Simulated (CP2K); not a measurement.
**BCl2 (SMILES Cl[B]Cl) at PM3**

Aim: the energy change on altering one bond length of BCl2 at PM3, from 2 runs. 

Program for the calculation: CP2K 2026.2.

5 further runs of the same task are left out: 3 that didn't finish, 2 set aside as unsound or not needed.

### Step 1. Starting point

The species is BCl2 (3 atoms), meant as a doublet with charge 0. As SMILES, `Cl[B]Cl`. The shape is that of a PBE0-D4/def2-TZVP optimisation.

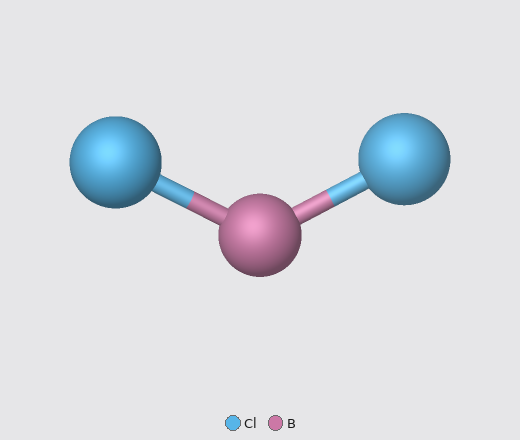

Viewed from a chosen angle; chlorine blue, boron pink.

### Step 2. A single-point energy at PM3

File molecule.xyz:

```xyz
3

Cl     0.371500    -1.525600     0.030000
B     -0.463900    -0.050300    -0.256900
Cl     0.081500     1.511100     0.213700
```

File mol.inp:

```
&global
  project_name mol
  run_type ENERGY
  print_level MEDIUM
&end global

&force_eval
  method QUICKSTEP
  &dft
    multiplicity 2
    lsd T
    &qs
      method PM3
      eps_default 1.0E-10
      &se
        &coulomb
          cutoff [angstrom] 50
          rc_range [angstrom] 0
        &end coulomb
        &exchange
          cutoff [angstrom] 50
          rc_range [angstrom] 0
        &end exchange
      &end se
    &end qs
    &poisson
      periodic NONE
      poisson_solver ANALYTIC
    &end poisson
    &scf
      scf_guess ATOMIC
      eps_scf 1.0E-07
      max_scf 150
      added_mos 2
      &diagonalization
        algorithm STANDARD
      &end diagonalization
      &mixing
        method DIRECT_P_MIXING
        alpha 0.4
      &end mixing
    &end scf
    ! extra output
    &print
      &moments
        periodic F
        reference COM
        max_moment 1
      &end moments
      &mo ON
        energies T
        occupation_numbers T
        ndigits 6
        &each
          qs_scf 0
        &end each
        add_last NUMERIC
      &end mo
      &hirshfeld OFF
      &end hirshfeld
    &end print
  &end dft
  &subsys
    &cell
      abc 10.8 13 10.5
      periodic NONE
    &end cell
    &topology
      coord_file_name molecule.xyz
      coord_file_format XYZ
      &center_coordinates
      &end center_coordinates
    &end topology
  &end subsys
&end force_eval
```

Launch:

```bash
$ OMP_NUM_THREADS=1 cp2k.psmp -i mol.inp -o mol.out
```

The log of the run:

```text
CP2K| version string:                                       CP2K version 2026.2
[...]
 GLOBAL| Method name                                                        CP2K
[...]
 GLOBAL| Run type                                                         ENERGY
[...]
                             - Atoms:                                          3
[...]
                             - Spherical basis functions:                     12
[...]
 Number of electrons:                                                          9
[...]
     1 P_Mix/Diag. 0.40E+00    0.0     0.40452519       -23.4205853649 -2.34E+01
[...]
    24 DIIS/Diag.  0.73E-07    0.0     0.00000008       -25.4275155179 -1.99E-13
  *** SCF run converged in    24 steps ***
  Core-core repulsion energy [eV]:                            511.87084258110633
  Core Hamiltonian energy [eV]:                             -1032.45210314238147
  Two-electron integral energy [eV]:                         -342.67324943172912
  Electronic energy [eV]:                                   -1203.78872785824615
  Total energy [eV]:                                         -691.91788527713982
  Atomic reference energy [eV]:                               690.89848804365363
  Heat of formation [kcal/mol]:                               -23.50786052503580
[...]
 SE_DIPOLE| Moment [Debye]          1.42868485       0.08955834       0.78382241
 SE_DIPOLE| Derivative [a.u.]       0.00000000       0.00000000       0.00000000
 ENERGY| Total FORCE_EVAL ( QS ) energy [hartree]            -25.427515517937522
[...]
```

Wall time 0.3 s (1 thread of Arm Neoverse V1, shared host).

### Step 3. The distorted shape at the same level

File molecule.xyz:

```xyz
3

Cl     0.098814    -2.306260    -0.205288
B     -0.736586    -0.830960    -0.492188
Cl     0.081500     1.511100     0.213700
```

File run.inp:

```
&GLOBAL
    PROJECT_NAME run
    RUN_TYPE ENERGY
    PRINT_LEVEL MEDIUM
&END

&FORCE_EVAL
    METHOD Quickstep
    &DFT
        MULTIPLICITY 2
        UNRESTRICTED_KOHN_SHAM T
        &QS
            METHOD PM3
            EPS_DEFAULT 1.0E-10
            &SE
                &COULOMB
                    CUTOFF [angstrom] 50
                    RC_RANGE [angstrom] 0
                &END
                &EXCHANGE
                    CUTOFF [angstrom] 50
                    RC_RANGE [angstrom] 0
                &END
            &END
        &END
        &POISSON
            PERIODIC NONE
            POISSON_SOLVER ANALYTIC
        &END
        &SCF
            SCF_GUESS ATOMIC
            EPS_SCF 1.0E-07
            MAX_SCF 150
            ADDED_MOS 2
            &DIAGONALIZATION
                ALGORITHM STANDARD
            &END
            &MIXING
                METHOD DIRECT_P_MIXING
                ALPHA 0.4
            &END
        &END
        &PRINT
            &MOMENTS
                PERIODIC F
                REFERENCE COM
                MAX_MOMENT 1
            &END
            &MO ON
                ENERGIES T
                OCCUPATION_NUMBERS T
                NDIGITS 6
                &EACH
                    QS_SCF 0
                &END
                ADD_LAST NUMERIC
            &END
            &HIRSHFELD OFF
            &END
        &END
    &END
    &SUBSYS
        &CELL
            ABC 10.8 13.8 10.7
            PERIODIC NONE
        &END
        &TOPOLOGY
            COORD_FILE_NAME molecule.xyz
            COORD_FILE_FORMAT XYZ
            &CENTER_COORDINATES
            &END
        &END
    &END
&END
```

Launch:

```bash
$ OMP_NUM_THREADS=1 cp2k.psmp -i run.inp -o run.out
```

The log of the run:

```text
CP2K| version string:                                       CP2K version 2026.2
[...]
 GLOBAL| Method name                                                        CP2K
[...]
 GLOBAL| Run type                                                         ENERGY
[...]
                             - Atoms:                                          3
[...]
                             - Spherical basis functions:                     12
[...]
 Number of electrons:                                                          9
[...]
     1 P_Mix/Diag. 0.40E+00    0.0     0.40095860       -23.5411874066 -2.35E+01
[...]
    80 DIIS/Diag.  0.77E-07    0.0     0.00000010       -25.2856353178 -7.46E-14
  *** SCF run converged in    80 steps ***
  Core-core repulsion energy [eV]:                            429.53453433997538
  Core Hamiltonian energy [eV]:                             -1036.14706895788481
  Two-electron integral energy [eV]:                         -162.88918814096891
  Electronic energy [eV]:                                   -1117.59166302836934
  Total energy [eV]:                                         -688.05712868839396
  Atomic reference energy [eV]:                               690.89848804365363
  Heat of formation [kcal/mol]:                                65.52330851098023
[...]
 SE_DIPOLE| Moment [Debye]          2.47181369       5.48252551       1.95395086
 SE_DIPOLE| Derivative [a.u.]       0.00000000       0.00000000       0.00000000
 ENERGY| Total FORCE_EVAL ( QS ) energy [hartree]            -25.285635317757418
[...]
```

Wall time 0.42 s (1 thread of Arm Neoverse V1, shared host).

### Step 4. What came out

At PM3:

| quantity | value |
| --- | --- |
| first shape: total energy | -25.42752 Eh |
| first shape: dipole moment | 1.63 D |
| first shape: HOMO energy (highest over α and β) | -9.27 eV |
| first shape: LUMO energy (lowest over α and β) | -3.38 eV |
| first shape: heat of formation | -23.5 kcal/mol |
| distorted shape: total energy | -25.28564 Eh |
| distorted shape: dipole moment | 6.32 D |
| distorted shape: HOMO energy (highest over α and β) | -9.72 eV |
| distorted shape: LUMO energy (lowest over α and β) | -4.22 eV |
| distorted shape: heat of formation | 65.5 kcal/mol |
| energy change with the B2–Cl3 bond stretched from 1.720 to 2.579 Å | 3.861 eV |

What this shows: With the B2–Cl3 bond stretched from 1.720 to 2.579 Å the energy rises by 3.86 eV (373 kJ/mol). The first shape isn't relaxed at this level, so the change isn't measured from a minimum.
